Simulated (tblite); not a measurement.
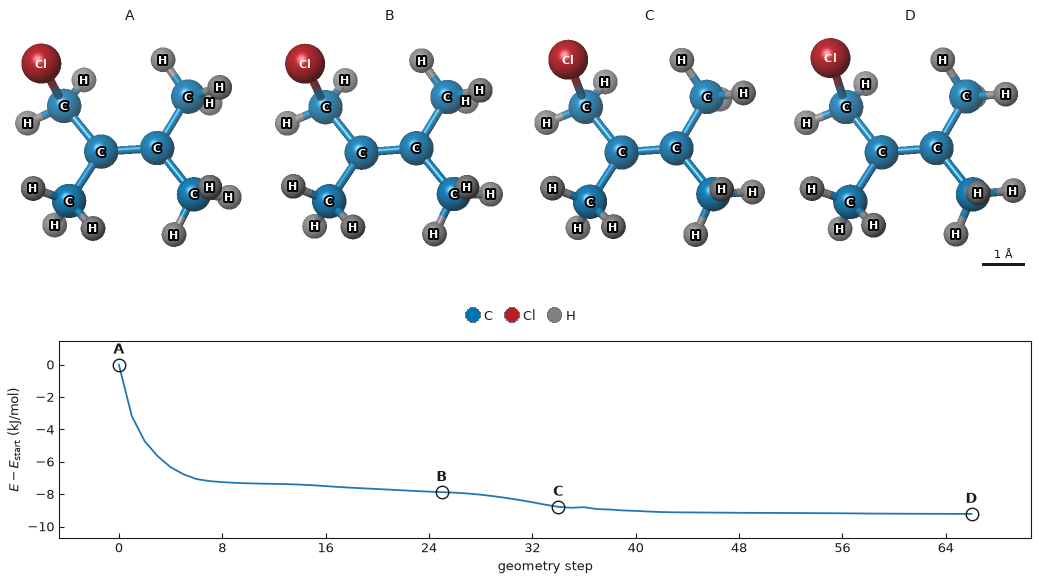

Frames of a relaxation of C$_{6}$H$_{11}$Cl, marked on the history of the run. The picture is a ball-and-stick view, seen at a tilt.

Level of theory: GFN2-xTB geometry optimisation, gas phase (tblite). 

Q: Describe the path.

A: The largest move after the best rigid fit is that of an H atom, 0.44 Å. Largest moves by element: H 0.44 Å, Cl 0.26 Å, C 0.06 Å. Some distances before and after: C–Cl 1.773 → 1.808 Å, C–C 1.362 → 1.336 Å, C–C 1.519 → 1.495 Å, C–H 1.108 → 1.087 Å. Bond angles that change, for instance: H–C–H 105.9° → 109.9°, C–C–H 114.7° → 111.6°, Cl–C–H 108.4° → 106.0°. Groups turn about C–C by about 20°. The energy falls by 9.22 kJ/mol in 66 geometry steps. From step 0 to 25: H atoms move most (0.10 Å), energy −7.88 kJ/mol. From step 25 to 34: an H atom moves most (0.18 Å), energy −0.91 kJ/mol. From step 34 to 66: an H atom moves most (0.15 Å), energy −0.44 kJ/mol.

```json
{"step": "0", "E − E(0), kJ/mol": "0.00"}
{"step": "1", "E − E(0), kJ/mol": "-3.17"}
{"step": "2", "E − E(0), kJ/mol": "-4.73"}
{"step": "3", "E − E(0), kJ/mol": "-5.65"}
{"step": "4", "E − E(0), kJ/mol": "-6.33"}
{"step": "5", "E − E(0), kJ/mol": "-6.77"}
{"step": "6", "E − E(0), kJ/mol": "-7.07"}
{"step": "7", "E − E(0), kJ/mol": "-7.19"}
{"step": "8", "E − E(0), kJ/mol": "-7.26"}
{"step": "9", "E − E(0), kJ/mol": "-7.30"}
{"step": "10", "E − E(0), kJ/mol": "-7.33"}
{"step": "13", "E − E(0), kJ/mol": "-7.38"}
{"step": "16", "E − E(0), kJ/mol": "-7.50"}
{"step": "19", "E − E(0), kJ/mol": "-7.64"}
{"step": "22", "E − E(0), kJ/mol": "-7.77"}
{"step": "25", "E − E(0), kJ/mol": "-7.88"}
{"step": "28", "E − E(0), kJ/mol": "-8.03"}
{"step": "31", "E − E(0), kJ/mol": "-8.36"}
{"step": "34", "E − E(0), kJ/mol": "-8.78"}
{"step": "37", "E − E(0), kJ/mol": "-8.92"}
{"step": "39", "E − E(0), kJ/mol": "-9.01"}
{"step": "42", "E − E(0), kJ/mol": "-9.11"}
{"step": "45", "E − E(0), kJ/mol": "-9.13"}
{"step": "48", "E − E(0), kJ/mol": "-9.15"}
{"step": "51", "E − E(0), kJ/mol": "-9.16"}
{"step": "54", "E − E(0), kJ/mol": "-9.18"}
{"step": "57", "E − E(0), kJ/mol": "-9.19"}
{"step": "60", "E − E(0), kJ/mol": "-9.21"}
{"step": "63", "E − E(0), kJ/mol": "-9.22"}
{"step": "66", "E − E(0), kJ/mol": "-9.22"}
```
